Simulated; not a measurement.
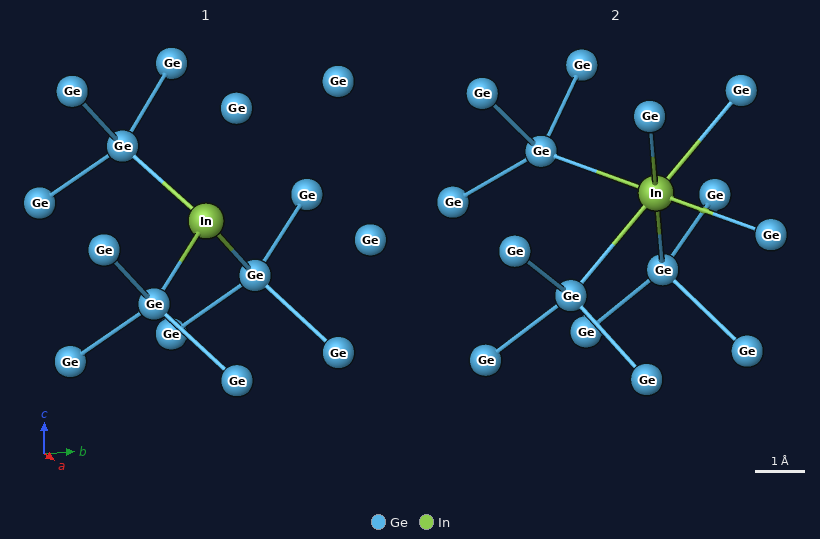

Two geometries of a defect cell of composition Ge$_{62}$In (cell charge −1), drawn at one scale. One is the start of a relaxation, the other its converged end. The picture is a ball-and-stick view of the atoms within 4.2 Å of the atom that moves most (axes of the cell of the calculation (origin shifted)), seen slightly off an axis.

Level of theory: DFT, PBEsol, PAW, plane waves. Set-up: plane-wave cutoff 420 eV; k-point mesh 1 × 1 × 1; mesh shifted by (0.25, 0.25, 0.25); collinear spin; atoms relaxed in a fixed cell; force threshold 0.03 eV/Å; at most 80 steps.

### Which of the two is the end point?

Structure 2 is the relaxed one. The In atom moves most: 1.17 Å along [1 1 1]. Largest moves by element: In 1.17 Å, Ge 0.29 Å. The cell stays as it was. Among the contacts that change: Ge–In 4.001 → 2.851 Å, Ge–In 3.976 → 2.849 Å, Ge–In 2.459 → 2.846 Å, Ge–In 2.500 → 2.846 Å. New bonds form, among them: Ge–In (3.98 → 2.85 Å), Ge–In (4.00 → 2.85 Å). Bond angles that change, for instance: Ge–In–Ge 108.9° → 80.1°, Ge–In–Ge 108.2° → 80.0°, Ge–Ge–In 109.2° → 136.7°. After 9 geometry steps the energy has fallen by 1.768 eV per cell of the calculation. The largest force component goes from 0.99 to 0.0089 eV/Å. The program noted that the starting moments weren't kept. Cost: 13 s on 1 × NVIDIA GB200 with 8 threads of Arm Neoverse-V2, peak memory 2.2 GiB.

Limits of the set-up: the cell is charged, on a uniform background, and energies carry no finite-size correction.
